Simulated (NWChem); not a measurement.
# GaF: single-point calculation (part 1 of 2)

System: GaF, SMILES [F][Ga].
Method: CCSD[T]/STO-3G, RHF (NWChem 7.3.0).

The geometry comes from this level: GFN2-xTB.

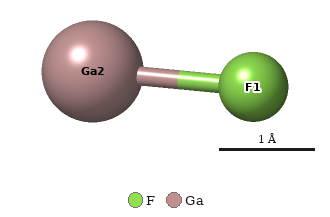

Figure 1. The structure (ball-and-stick view, seen at a tilt; atoms are numbered from 1 in the order of the input). Sticks mark near contacts. Bond lengths as drawn: F–Ga 1.80 Å.

## The input
```
start fga
memory 2200 mb

geometry units angstroms noautosym nocenter noautoz
  F        0.000000       0.000000       0.000000
  Ga       0.000000       0.000000       1.799150
end

basis spherical bse
  F library STO-3G
  Ga library STO-3G
end

scf
  thresh 1e-05
  maxiter 60
end

tce
  scf
  ccsd[t]
  freeze core 10
  maxiter 100
end

task tce energy
```

Hardware: 1 thread of Intel Xeon (Sapphire Rapids), 64 GiB of memory available, shared host.

Launched with:
```bash
nwchem fga.nw > fga.out
```

## Output
```
Northwest Computational Chemistry Package (NWChem) 7.3.0
             --------------------------------------------------------

           Job information
           ---------------

    nwchem branch   = 7.3.0
    use scalapack   = T
    input           = fga.nw
    prefix          = fga.
    data base       = ./fga.db
    status          = startup
    nproc           =        1

           Memory information
           ------------------

    heap     =     72089598 doubles =      550.0 Mbytes
    stack    =     72089595 doubles =      550.0 Mbytes
    global   =    144179200 doubles =     1100.0 Mbytes (distinct from heap & stack)
    total    =    288358393 doubles =     2200.0 Mbytes
    verify   = yes
    hardfail = no

           Directory information
           ---------------------

  0 permanent = .
  0 scratch   = .

                                NWChem Input Module
                                -------------------

 Scaling coordinates for geometry "geometry" by  1.889725989
 (inverse scale =  0.529177249)

                             Geometry "geometry" -> ""
                             -------------------------

 Output coordinates in angstroms (scale by  1.889725989 to convert to a.u.)

  No.       Tag          Charge          X              Y              Z
 ---- ---------------- ---------- -------------- -------------- --------------
    1 F                    9.0000     0.00000000     0.00000000     0.00000000
    2 Ga                  31.0000     0.00000000     0.00000000     1.79915000

      Atomic Mass
      -----------

      F                 18.998400
      Ga                68.925700

 Effective nuclear repulsion energy (a.u.)      82.0612247289

            Nuclear Dipole moment (a.u.)
            ----------------------------
        X                 Y               Z
 ---------------- ---------------- ----------------
     0.0000000000     0.0000000000   105.3969158830

            XYZ format geometry
            -------------------
     2
 geometry
 F                     0.00000000     0.00000000     0.00000000
 Ga                    0.00000000     0.00000000     1.79915000

 ==============================================================================
                                internuclear distances
 ------------------------------------------------------------------------------
       center one      |      center two      | atomic units |  angstroms
 ------------------------------------------------------------------------------
    2 Ga               |   1 F                |     3.39990  |     1.79915
 ------------------------------------------------------------------------------
                         number of included internuclear distances:          1
 ==============================================================================

                      Basis "ao basis" -> "" (spherical)
                      -----
  [basis functions not shown]

 Summary of "ao basis" -> "" (spherical)
 ------------------------------------------------------------------------------
       Tag                 Description            Shells   Functions and Types
 ---------------- ------------------------------  ------  ---------------------
 F                           STO-3G                  3        5   2s1p
 Ga                          STO-3G                  8       18   4s3p1d

                                 NWChem SCF Module
                                 -----------------

  ao basis        = "ao basis"
  functions       =    23
  atoms           =     2
  closed shells   =    20
  open shells     =     0
  charge          =   0.00
  wavefunction    = RHF
  input vectors   = atomic
  output vectors  = ./fga.movecs
  use symmetry    = F
  symmetry adapt  = F

 Summary of "ao basis" -> "ao basis" (spherical)
 ------------------------------------------------------------------------------
       Tag                 Description            Shells   Functions and Types
 ---------------- ------------------------------  ------  ---------------------
 F                           STO-3G                  3        5   2s1p
 Ga                          STO-3G                  8       18   4s3p1d

 Forming initial guess at       0.0s

      Superposition of Atomic Density Guess
      -------------------------------------

 Sum of atomic energies:       -1998.73659629

      Non-variational initial energy
      ------------------------------

 Total energy =   -1998.474946
 1-e energy   =   -2980.328471
 2-e energy   =     899.792300
 HOMO         =      -0.025960
 LUMO         =       0.192997

 Starting SCF solution at       0.1s

 ----------------------------------------------
         Quadratically convergent ROHF

 Convergence threshold     :          1.000E-05
 Maximum no. of iterations :           60
 Final Fock-matrix accuracy:          1.000E-07
 ----------------------------------------------

              iter       energy          gnorm     gmax       time
             ----- ------------------- --------- --------- --------
                 1    -1998.7708240605  6.67D-01  3.70D-01      0.1
                 2    -1998.8461731100  1.71D-01  1.60D-01      0.2
                 3    -1998.8554771357  1.37D-01  8.57D-02      0.3
                 4    -1998.8575093211  2.58D-02  1.82D-02      0.6
  ga_iter_lsolve: convergence stagnant ... aborting solve

 Disabled NR: increased maxiter to  70

                 5    -1998.8578018765  3.37D-02  1.29D-02      0.9
                 6    -1998.8584462628  6.57D-02  3.38D-02      1.0
                 7    -1998.8604858270  1.70D-01  7.24D-02      1.2
                 8    -1998.8612135202  1.90D-01  8.57D-02      1.4
                 9    -1998.8632007599  4.69D-02  2.26D-02      1.5
                10    -1998.8633328788  7.32D-03  5.44D-03      1.6
                11    -1998.8633498538  3.55D-03  2.20D-03      1.6
                12    -1998.8633506610  5.04D-04  3.21D-04      1.7
                13    -1998.8633507378  3.00D-04  1.79D-04      1.8
                14    -1998.8633507619  2.27D-04  1.48D-04      1.9
                15    -1998.8633507771  1.83D-04  1.18D-04      2.0
                16    -1998.8633507788  3.51D-05  1.96D-05      2.1
                17    -1998.8633507790  5.58D-06  3.20D-06      2.2

       Final RHF  results
       ------------------

         Total SCF energy =  -1998.863350778973
      One-electron energy =  -2973.974517831369
      Two-electron energy =    893.049942323544
 Nuclear repulsion energy =     82.061224728853

        Time for solution =      2.1s

             Final eigenvalues
             -----------------

              1
    1 -374.5346
    2  -46.6078
    3  -41.8262
    4  -41.8240
    5  -41.8240
    6  -25.8000
    7   -5.7238
    8   -3.8669
    9   -3.8669
   10   -3.8644
   11   -1.3810
   12   -0.4724
   13   -0.3999
   14   -0.3999
   15   -0.2822
   16   -0.2735
   17   -0.2735
   18   -0.2401
   19   -0.2401
   20   -0.2363
   21    0.1994
   22    0.1994
   23    0.4299

                       ROHF Final Molecular Orbital Analysis
                       -------------------------------------

 Vector   11  Occ=2.000000D+00  E=-1.380974D+00
              MO Center=  7.5D-16, -7.0D-16,  6.8D-02, r^2= 3.8D-01
   Bfn.  Coefficient  Atom+Function         Bfn.  Coefficient  Atom+Function
  ----- ------------  ---------------      ----- ------------  ---------------
     2      0.982853  1 F  s                  1     -0.256890  1 F  s

 Vector   12  Occ=2.000000D+00  E=-4.724114D-01
              MO Center= -4.5D-16,  7.4D-16,  4.2D-01, r^2= 1.3D+00
   Bfn.  Coefficient  Atom+Function         Bfn.  Coefficient  Atom+Function
  ----- ------------  ---------------      ----- ------------  ---------------
     5      0.733063  1 F  pz                15      0.543200  2 Ga s
     2     -0.293429  1 F  s                 18     -0.170118  2 Ga pz

 Vector   13  Occ=2.000000D+00  E=-3.999009D-01
              MO Center= -6.5D-16,  2.1D-15,  9.7D-02, r^2= 5.6D-01
   Bfn.  Coefficient  Atom+Function         Bfn.  Coefficient  Atom+Function
  ----- ------------  ---------------      ----- ------------  ---------------
     4      0.946227  1 F  py                17      0.211566  2 Ga py

 Vector   14  Occ=2.000000D+00  E=-3.999009D-01
              MO Center= -1.4D-15, -1.7D-16,  9.7D-02, r^2= 5.6D-01
   Bfn.  Coefficient  Atom+Function         Bfn.  Coefficient  Atom+Function
  ----- ------------  ---------------      ----- ------------  ---------------
     3      0.946227  1 F  px                16      0.211566  2 Ga px

 Vector   15  Occ=2.000000D+00  E=-2.822254D-01
              MO Center=  4.4D-14, -3.8D-14,  1.8D+00, r^2= 1.3D+00
   Bfn.  Coefficient  Atom+Function         Bfn.  Coefficient  Atom+Function
  ----- ------------  ---------------      ----- ------------  ---------------
    15      0.676070  2 Ga s                 21     -0.666866  2 Ga d  0
     5     -0.332886  1 F  pz                18      0.194648  2 Ga pz

 Vector   16  Occ=2.000000D+00  E=-2.735011D-01
              MO Center=  3.9D-16,  3.9D-16,  1.8D+00, r^2= 1.4D-01
   Bfn.  Coefficient  Atom+Function         Bfn.  Coefficient  Atom+Function
  ----- ------------  ---------------      ----- ------------  ---------------
    23      0.999992  2 Ga d  2

 Vector   17  Occ=2.000000D+00  E=-2.735011D-01
              MO Center= -1.8D-16, -5.4D-16,  1.8D+00, r^2= 1.4D-01
   Bfn.  Coefficient  Atom+Function         Bfn.  Coefficient  Atom+Function
  ----- ------------  ---------------      ----- ------------  ---------------
    19      0.999992  2 Ga d -2

 Vector   18  Occ=2.000000D+00  E=-2.401077D-01
              MO Center= -2.6D-13,  3.4D-14,  1.8D+00, r^2= 2.2D-01
   Bfn.  Coefficient  Atom+Function         Bfn.  Coefficient  Atom+Function
  ----- ------------  ---------------      ----- ------------  ---------------
    22      0.968925  2 Ga d  1              16     -0.214662  2 Ga px
```

Cost: the NWChem run behind this (2 atoms in its input) took 3.3 s of wall time on one thread of Intel Xeon Platinum 8488C (Sapphire Rapids). The machine was shared, so the time is rough.
